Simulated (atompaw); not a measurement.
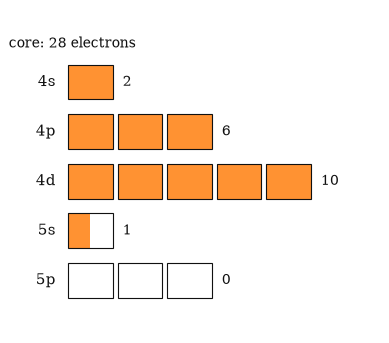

Fig. 1: The valence shells of the reference configuration: a box for each of the 2l + 1 orbitals, shaded by the share of the shell that is filled, with the electron count at the right.

# Pseudopotential generation for Ag

- system: silver (Ag, Z = 47), core [Ar] 3d10, reference valence 4s2 4p6 4d10 5s1 5p0, valence charge 19.
- method: PAW (atompaw) potential, PBE, scalar-relativistic, made with atompaw 4.2.0.5

Input:
```
Ag 47
GGA-PBE scalarrelativistic loggrid 1500 logderivrange -9 5 351
5 5 4 0 0 0
5 0 1
5 1 0
0 0 0
c
c
c
v
v
c
c
v
v
c
v
2
1.65 1.30 1.60 0.78
n
n
y
4.8
n
custom polynom2 7 10 vanderbiltortho sinc
3 0 troulliermartins
1.05
1.65
1.55
1.65
1.25
1.25
```

The lines that ask for output files, and the closing END, are left off the end of the input.

Command:
```bash
atompaw < Ag.input > Ag.log
```

Log:
```
 Completed calculations for Ag (AE)

 Exchange-correlation type: GGA, Perdew-Burke-Ernzerhof

 Radial integration grid is logarithmic
 r0 =   1.8425370E-04 h =   8.6599239E-03   n =      1500 rmax =   8.0000000E+01

 Scalar relativistic calculation

 AEatom converged in  31 iterations
   nz     =  47.00
   delta  =       1.923919166737E-15

 All Electron Orbital energies:
  n  l      occupancy      energy
  1  0      2.0000000E+00 -1.8617536E+03
  2  0      2.0000000E+00 -2.7411531E+02
  3  0      2.0000000E+00 -5.0252301E+01
  4  0      2.0000000E+00 -6.9861777E+00
  5  0      1.0000000E+00 -3.2376010E-01
  2  1      6.0000000E+00 -2.4586873E+02
  3  1      6.0000000E+00 -4.0974988E+01
  4  1      6.0000000E+00 -4.3046156E+00
  5  1      0.0000000E+00 -5.4127496E-02
  3  2      1.0000000E+01 -2.6347600E+01
  4  2      1.0000000E+01 -5.4708985E-01

 Total energy
   Total                    :   -10632.06975546532522

 ---
 Completed calculations for Ag (SC)

 Exchange-correlation type: GGA, Perdew-Burke-Ernzerhof

 Radial integration grid is logarithmic
 r0 =   1.8425370E-04 h =   8.6599239E-03   n =      1500 rmax =   8.0000000E+01

 Scalar relativistic calculation

 SCatom converged in   6 iterations
   nz     =  47.00
   delta  =       6.002157764768E-17

 Valence Electron Orbital energies:
  n  l      occupancy      energy
   4  0      2.0000000E+00 -6.9861777E+00
   5  0      1.0000000E+00 -3.2376010E-01
   4  1      6.0000000E+00 -4.3046156E+00
   5  1      0.0000000E+00 -5.4127497E-02
   4  2      1.0000000E+01 -5.4708986E-01

 Total energy
   Total                    :   -10632.06975551047435
   Valence                  :     -557.19578326664714

 PAW parameters:
       lmax =            2
         rc =    1.6524706749619704
        irc =         1052
   rc_shape =    1.3079018741773365
    rc_vloc =    1.6100880071785260
    rc_core =   0.78458118451241887
   Vloc: Norm-conserving Troullier-Martins with l= 3;e=   0.0000E+00
   Projector type: improved polynomial pseudization + Vanderbilt ortho.
   Sinc^2 compensation charge shape zeroed at   1.3079E+00

 Number of basis functions     6
 No.   n  nodes  l      Energy         Cp coeff         Occ
  1    4    3    0   -0.6986178E+01  0.3879389E+00  0.2000000E+01
  2    5    4    0   -0.3237601E+00  0.9547525E+01  0.1000000E+01
  3    4    2    1   -0.4304616E+01  0.5496800E+00  0.6000000E+01
  4    5    3    1   -0.5412750E-01  0.4107707E+02  0.0000000E+00
  5    4    1    2   -0.5470899E+00 -0.1014333E-01  0.1000000E+02
  6  999    2    2    0.4800000E+01  0.4432517E+00  0.0000000E+00

 Eigenvalues of overlap operator (in the basis of projectors):
    1        4.88693404E-01
    2        1.79954393E+00
    3        2.50278634E+00
    4        6.27902165E+01
    5        8.58964116E+02
    6        2.28416154E+03

 Orbital leakage outside PAW augmentation regions
   orb  is_core?  %out_of_sphere
   1 0    T          -0.00
   2 0    T           0.00
   3 0    T           0.00
   4 0    F           2.30
   5 0    F          93.23
   2 1    T           0.00
   3 1    T           0.00
   4 1    F           5.41
   5 1    F          98.65
   3 2    T           0.00
   4 2    F          28.52

 Summary of PAW energies
   Total valence energy     :   -557.19581347823021
   Smooth energy            :     82.43502431392101
   One center               :   -639.63083779215117
   Smooth kinetic           :     70.29314631827140
   Vloc energy              :    -27.36246651733779
   Smooth exch-corr         :    -29.28882979609280
   One-center xc            :   -268.87721471753645
```

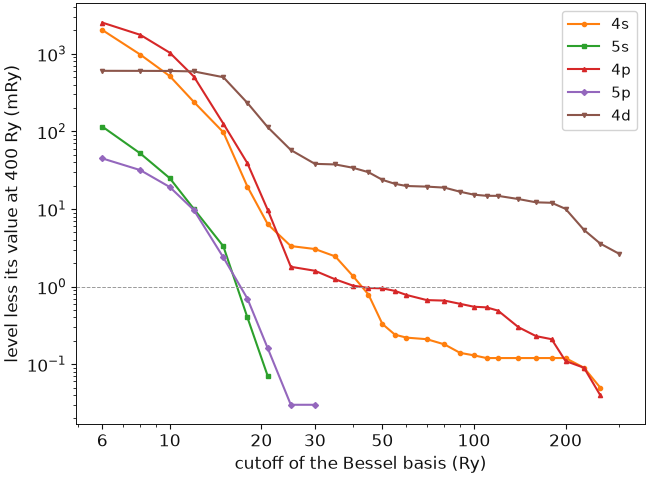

Fig. 2: The pseudo-atom Hamiltonian at the reference potential is diagonalised in spherical Bessel functions (20 bohr box) up to the cutoff. Curves: distance of each valence level from its value at 400 Ry.

- Cutoffs from which each level stays within 1 mRy: 4s: 45 Ry; 5s: 18 Ry; 4p: 45 Ry; 5p: 18 Ry; 4d: over 300 Ry.
- Hardest occupied shell: 4d: its level needs over 300 Ry to come within 1 mRy, against 45 Ry for 4s.
- Cutoffs for 10 and 1 mRy in the occupation-weighted sum of levels: over 300 Ry and over 300 Ry, on the ladder of cutoffs that was run.

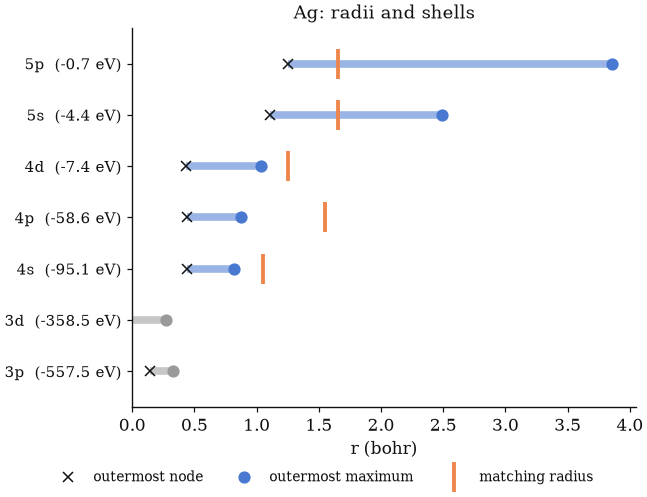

Fig. 3: Outer shells of the all-electron reference atom: each bar runs from the outermost node (or the nucleus) to the outermost maximum of u(r); the tick is the radius chosen for the pseudo-wave. Shells without a tick have no pseudo-wave of their own. Levels, nodes and maxima are from ld1.x, scalar-relativistic.

- Radii against the shells: 4s: 1.05 bohr, outside the maximum; 4p: 1.55 bohr, outside the maximum; 4d: 1.25 bohr, outside the maximum; 5s: 1.65 bohr, between node and maximum; 5p: 1.65 bohr, between node and maximum.

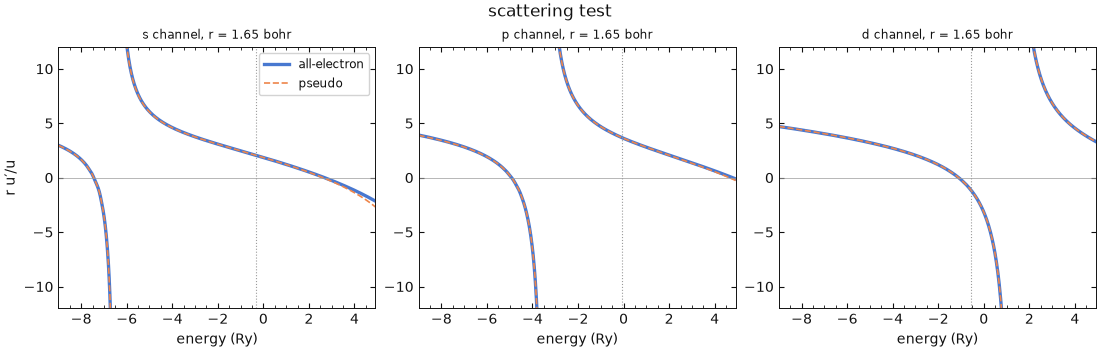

Fig. 4: Logarithmic derivatives r u′/u at the test radius against energy, all-electron atom (solid) and pseudo-atom (dashed). Here u = r R(r). The dotted line marks the reference energy of the channel.

- Ghost states: the plot shows none: pseudo and all-electron curves have the same branches in all channels drawn. The separate test gives: no ghost state below the valence levels in the s, p, d, f channels.
- Zeros of the logarithmic derivative: s: all-electron -7.4 and 2.7 Ry, pseudo -7.4 and 2.6 Ry; p: all-electron -4.9 and 4.8 Ry, pseudo -4.9 and 4.6 Ry; d: all-electron -1.1 Ry, pseudo -1.1 Ry.

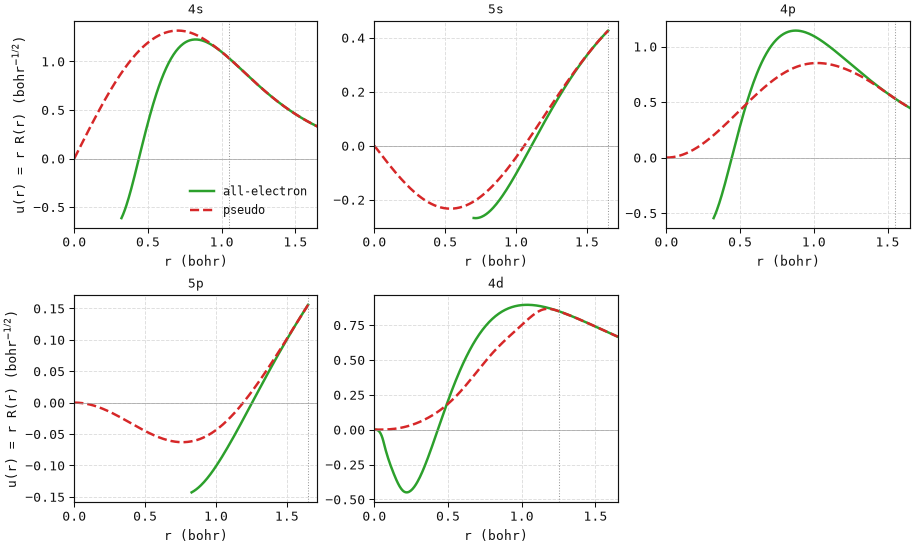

Fig. 5: Partial waves u(r) = r R(r), all-electron (solid) and pseudo (dashed). Dotted lines mark the matching radii. The innermost oscillations of some all-electron curves aren't drawn. Pseudo-waves: 4s has no node; 5s has a node at about 1.1 bohr; 4p has no node; 5p has a node at about 1.2 bohr; 4d has no node. A node in 5s and 5p is allowed, since a lower shell of the same l is also in the valence.

Results in brief:

- outcome: generated
- cutoffs needed: over 300 Ry and over 300 Ry (the cutoffs, on a coarse ladder, from which the occupation-weighted sum of valence levels, in a spherical-Bessel basis at the reference potential, stays within 10 and 1 mRy of its value at 400 Ry); ghost states and empty shells don't enter this sum
- ghost test: no ghost state below the valence levels in the s, p, d, f channels (spherical-Bessel basis up to 400 Ry, 20 bohr box)
- lowest eigenvalue of the overlap operator S in a Bessel basis (separate test): 0.63 (s channel)
- overlap eigenvalues printed by atompaw (projector basis): 0.489, 1.8, 2.5, 62.8, 859, 2.28e+03
- share of each valence orbital outside the PAW sphere: 4s 2 %, 5s 93 %, 4p 5 %, 5p 99 %, 4d 29 %
- range over which the phases arctan(r u′/u) at the test radius agree within 0.05 rad (a looser test near the poles than one of phase shifts): s: up to about 2.5 Ry; p: up to about 3.9 Ry; d: over the whole range computed
- valence energy, all-electron and PAW: −557.1958 and −557.1958 Ry
- hardware: 1 CPU thread, shared host
- wall time: 4.7 s

Hardware: one thread of Intel Xeon Platinum 8488C. The machine was shared with other jobs.
